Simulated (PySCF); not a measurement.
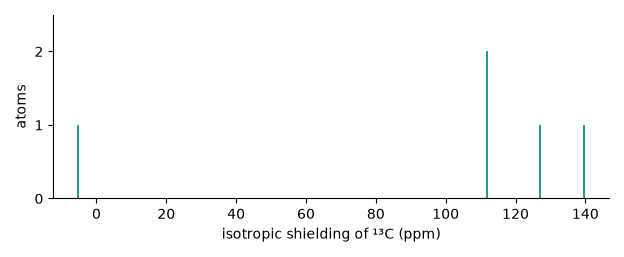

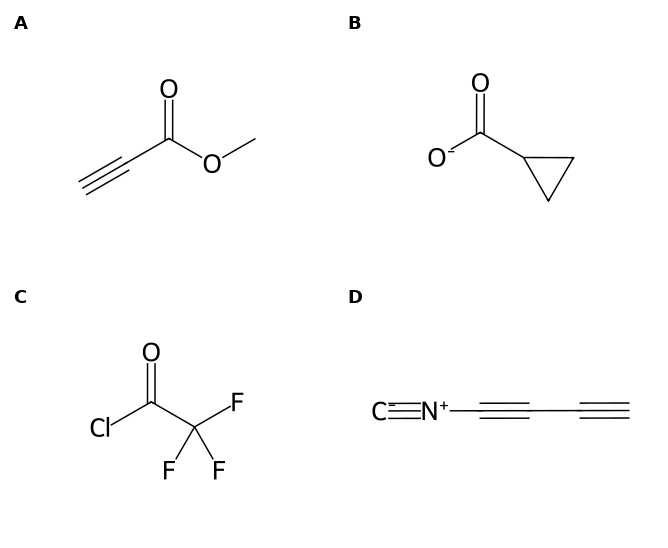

The sticks are computed shieldings of one of the molecules, for one fixed geometry (PBE0-D3(BJ)/def2-TZVP) with near-equal lines merged to their mean. Low shielding means a high chemical shift. Method: GIAO ωB97X-D/pcSseg-2 NMR shielding, non-relativistic, gas phase (PySCF 2.14.0).

> Which molecule gives this pattern?

D, `[C-]#[N+]C#CC#C`. Its 5 C atoms give lines at −5.2, 111.8 (2 atoms), 127.1, 139.5 ppm.

Time and hardware: 4 timed runs behind this (wB97X-D/pcSseg-2 NMR shielding; inputs of 7 to 11 atoms) took 34 to 78 s of wall time each, on one thread of Arm Neoverse N1. The hosts were shared, so the times are rough.
